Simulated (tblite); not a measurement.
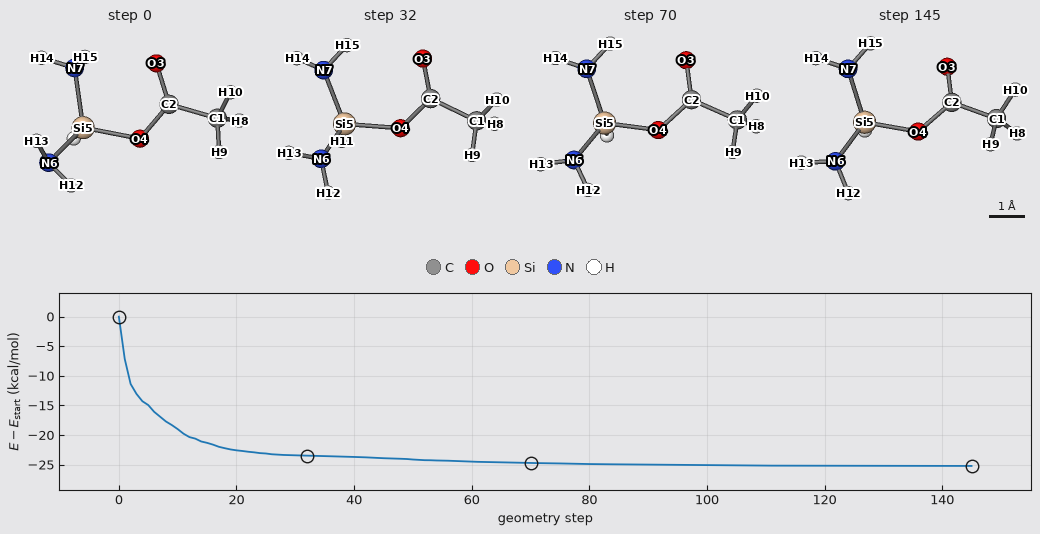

Frames of a relaxation of C₂H₈N₂O₂Si, marked on the history of the run. A ball-and-stick model, seen at a tilt.

Theory: tblite, GFN2-xTB geometry optimisation, gas phase. 

Describe the path.

The largest move after the best rigid fit is that of H13, 1.03 Å. Largest moves by element: H 1.03 Å, O 0.97 Å, N 0.59 Å, Si 0.34 Å, C 0.22 Å. Among the contacts that change: Si5–N6 1.790 → 1.717 Å, O4–Si5 1.736 → 1.669 Å, Si5–N7 1.781 → 1.715 Å, C2–O4 1.380 → 1.315 Å. Bond angles that change, for instance: Si5–N6–H13 106.1° → 118.0°, Si5–N6–H12 107.0° → 118.3°, N7–Si5–H11 109.0° → 116.8°. Among other motions, groups turn about O4–Si5 by about 45°. Over 145 geometry steps the energy falls by 25.2 kcal/mol. From step 0 to 32: H15 moves most (0.67 Å), energy −23.5 kcal/mol. From step 32 to 70: H13 moves most (0.72 Å), energy −1.25 kcal/mol. From step 70 to 145: O3 moves most (0.45 Å), energy −0.50 kcal/mol.

Time and hardware: the GFN2-xTB geometry optimisation behind this (15 atoms in its input) took 1.4 s of wall time on one thread of Arm Neoverse N1, with a peak memory of 0.18 GiB. The host was shared, so the time is rough.
